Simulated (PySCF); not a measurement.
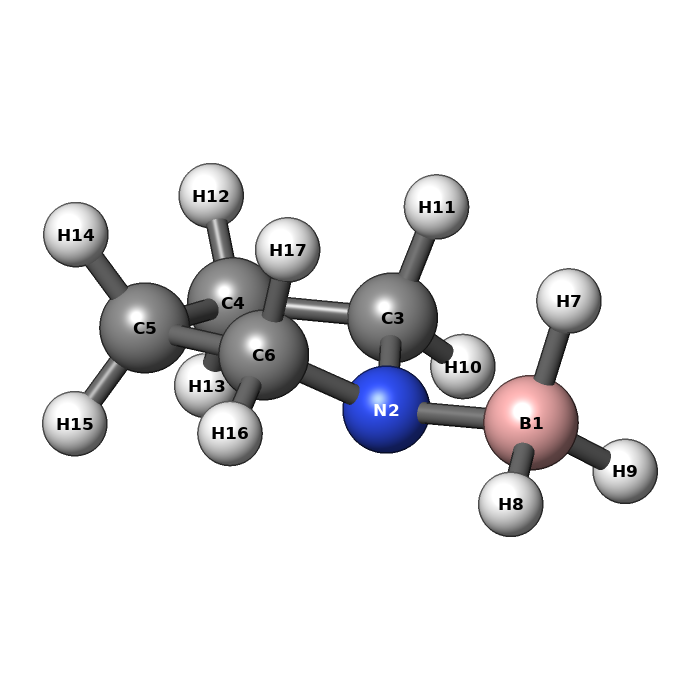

Every bond is drawn as one stick. State: charge −1, singlet. The computed structure is the end point of a GFN2-xTB optimisation. No frequency run is at hand to confirm it as a minimum. Level of theory: PBE0/pcSseg-1 (PySCF 2.14.0).

**Which bond has the lowest Mayer bond order?**

B1–N2, 0.82, at 1.555 Å.

List the Mayer bond orders of B1–N2, B1–H7, B1–H8, N2–C3, C4–C5, C3–C4, C4–H12, C4–H13, C3–H10, C3–H11 (one bond of each equivalent set).

| bond | Mayer order | length (Å) |
| --- | --- | --- |
| B1–N2 | 0.82 | 1.555 |
| B1–H7 | 0.91 | 1.242 |
| B1–H8 | 0.95 | 1.220 |
| N2–C3 | 1.02 | 1.432 |
| C4–C5 | 1.03 | 1.537 |
| C3–C4 | 1.03 | 1.544 |
| C4–H12 | 0.96 | 1.093 |
| C4–H13 | 0.96 | 1.092 |
| C3–H10 | 0.96 | 1.094 |
| C3–H11 | 0.91 | 1.117 |

The geometry is semi-empirical. Around B such bond lengths and angles can be off by a tenth of an ångström or more and by several degrees, and values that hang on the shape move with them.

Timing: the PBE0/pcSseg-1 NMR shielding run behind this (17 atoms in its input) took 18 s on one thread of Intel Xeon Platinum 8488C, with a peak memory of 0.68 GiB. The host was shared with other jobs.
